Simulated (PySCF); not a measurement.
C$_{4}$H$_{7}$NOSi (SMILES Nc1coc([SiH3])c1)

```xyz
14

N    -2.7416    0.1723   -0.2588
C    -1.4127   -0.0433    0.0794
C    -0.9146   -0.8300    1.0834
O     0.4338   -0.8593    1.0382
C     0.8281   -0.0844    0.0022
Si    2.6644    0.0756   -0.3115
C    -0.2750    0.4395   -0.6173
H    -2.9005    1.0477   -0.7351
H    -3.3885    0.0241    0.5016
H    -1.3982   -1.4003    1.8509
H     2.8291    0.9628   -1.4635
H     3.3156    0.6482    0.8697
H     3.2353   -1.2432   -0.5925
H    -0.2758    1.0898   -1.4688
```

Geometry: GFN2-xTB.

Method: PySCF, PBE0/pcSseg-1, SCF density, gas phase, non-relativistic.

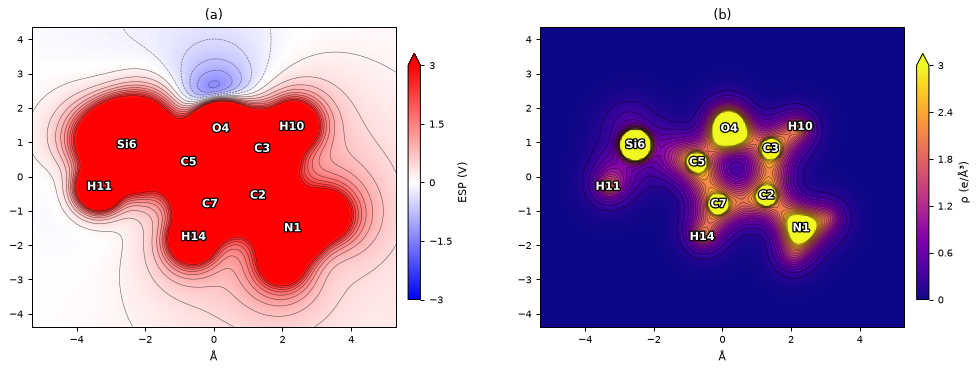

Figure 1. (a) molecular electrostatic potential; (b) electron density on the plane of atoms C2, C3 and H10.

### Interpret the plot.

The section cuts through N, C, O, Si and H sites. C–O (1.35 Å): ρ is about 2.4 e/Å³ halfway, with its minimum of 2 e/Å³ about 0.5 Å from C. C–C (1.37 Å): ρ at the midpoint is about 2.2 e/Å³. C–N (1.39 Å): ρ is about 2.2 e/Å³ halfway. C–Si (1.87 Å): the density is about 0.96 e/Å³ at the midpoint. C–C (1.42 Å): the density is about 2 e/Å³ at the midpoint. In this plane, outside the dense part of the molecule, the potential is most negative (−1.3 V) near O4.

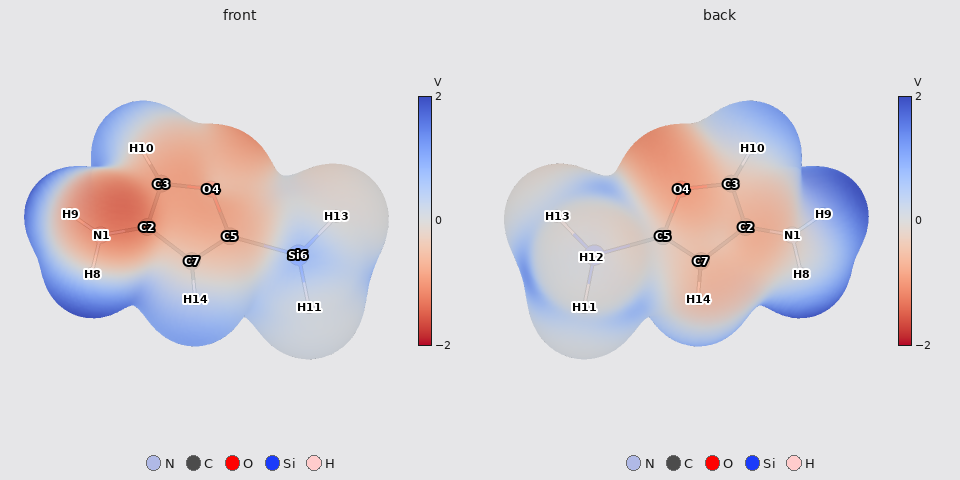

Figure 2. The electrostatic potential painted on the density surface at 0.002 e/bohr³, seen from the front and from behind; the colour scale runs from red (negative) to blue (positive).

### Which sites attract a positive test charge, and which a negative one?

A positive charge is drawn to the negative regions and a negative charge to the positive ones. The most negative region (about −1.4 V) lies over N1, the most positive (about +1.9 V) over H8 and H9. N1 is a likely acceptor of a hydrogen bond.

### How polar is the molecule by this calculation?

Its dipole moment is 2.21 D.

Time and hardware: the PBE0/pcSseg-1 NMR shielding run behind this (14 atoms in its input) took 43 s of wall time on one thread of Intel Xeon at 2.7 GHz, with a peak memory of 0.73 GiB. The host was shared, so the time is rough.
